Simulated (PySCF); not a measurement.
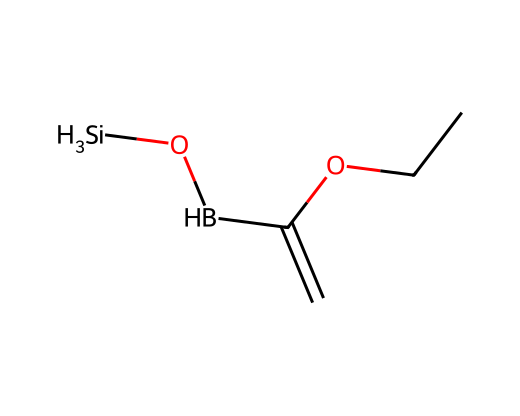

Computed geometry: GFN2-xTB optimisation. No frequency run is at hand to confirm it as a minimum. Properties computed with PBE0/pcSseg-1, gas phase (PySCF 2.14.0).

**Estimate the dipole moment.**

2.64 D.

**Give the HOMO energy (Kohn–Sham orbital) at this level.**

−6.96 eV.

**Estimate the LUMO energy (Kohn–Sham orbital).**

−0.94 eV.

The geometry is semi-empirical. Around B, Si such bond lengths and angles can be off by a tenth of an ångström or more and by several degrees, and values that hang on the shape move with them.

Timing: the PBE0/pcSseg-1 NMR shielding run behind this (19 atoms in its input) took 62 s of wall time on one thread of Arm Neoverse N1, with a peak memory of 0.88 GiB. The host was shared with other jobs, which can slow a run.
